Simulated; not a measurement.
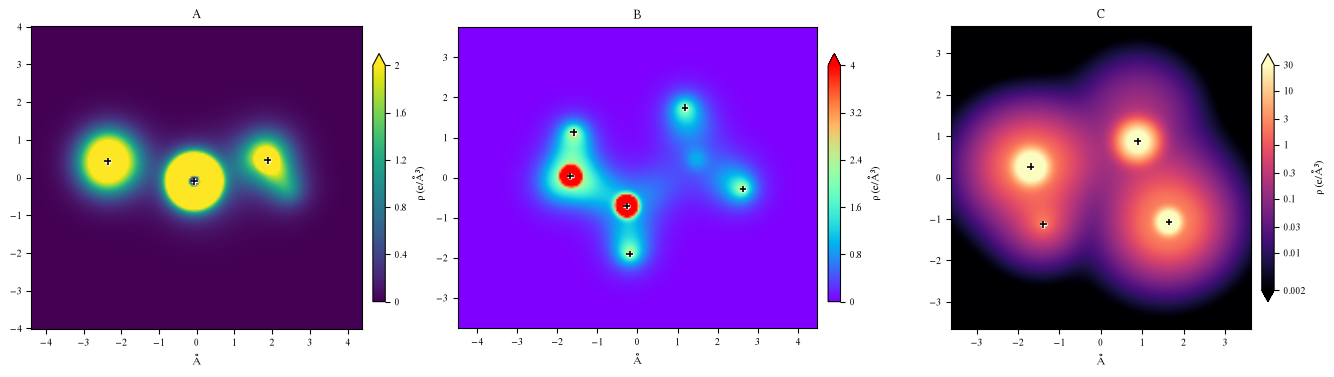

The electron density of 3 systems, each on a plane through atoms (crosses mark nuclei in the plane).

Computed with an electronic-structure code, RKS PBE0-D4/def2-TZVPP.

System 1: CH₉BSi, the plane of atoms B1, C2 and H9. The reactant side of a reaction path; geometry: PBE0-D4/def2-TZVP.

```xyz
12

B     0.1542   -0.7093   -0.2768
C    -0.4626   -1.1276    1.1313
H     1.2526   -0.1493   -0.2021
H     0.2338   -1.4896   -1.1873
H    -0.6909    0.1046   -0.8540
Si    0.2723    1.4172   -0.7232
H    -1.4736   -1.5313    1.0338
H     0.1517   -1.9165    1.5746
H    -0.5033   -0.3098    1.8568
H     1.2958    1.5297   -1.7843
H     0.6747    1.9556    0.5945
H    -0.9048    2.2264   -1.1635
```

System 2: AlBrClF₂H, the plane of atoms Br2, Al1 and Cl6. The product side of a reaction path; geometry: PBE0-D4/def2-TZVP.

```xyz
6

Al   -0.7505    0.0795   -0.3555
Br    1.5935   -1.0217    0.2394
F    -0.5237    0.1866   -1.9776
F    -1.6995   -1.1350    0.2087
H     1.9303    0.0776    1.0851
Cl   -0.5501    1.8129    0.8001
```

System 3: CH₅ClInN, the plane of atoms C3, In1 and Cl5. The product side of a reaction path; geometry: PBE0-D4/def2-TZVP; core potentials replace the inner electrons of In.

```csv
atom,x (Å),y (Å),z (Å)
In,-0.9626,0.1984,0.4748
N,1.4244,-0.0459,0.4939
C,-1.4883,-0.2352,-1.4280
H,1.7884,0.0890,-0.4429
Cl,-0.7392,1.7177,2.2556
H,1.7822,0.6903,1.0937
H,1.7688,-0.9330,0.8420
H,-2.5711,-0.3130,-1.5536
H,-1.0027,-1.1681,-1.7358
```

Q: Which map belongs to which system?

A: Panel A is system 3, CH₅ClInN: the plane holds In, C and Cl. C–In (2.02 Å): the density is about 0.82 e/Å³ at the midpoint. Panel B is system 1, CH₉BSi: the plane holds B, C and H. C–B (1.59 Å): ρ is about 1.3 e/Å³ halfway. Panel C is system 2, AlBrClF₂H: the plane holds Al, Br, H and Cl. Al–Cl (2.09 Å): ρ at the midpoint is about 0.75 e/Å³.

Cost: 3 timed runs behind this (PBE0-D4/def2-TZVPP; inputs of 6 to 12 atoms) took 1.8 to 3 s of wall time each, on 4 threads of Arm Neoverse V1 or Arm Neoverse V2. Launch command: `dft run in.yaml --threads 4 --pin off --events-out ev --progress --plain --max-ram 9574MiB`. The hosts were shared, so the times are rough. The program was a development build.
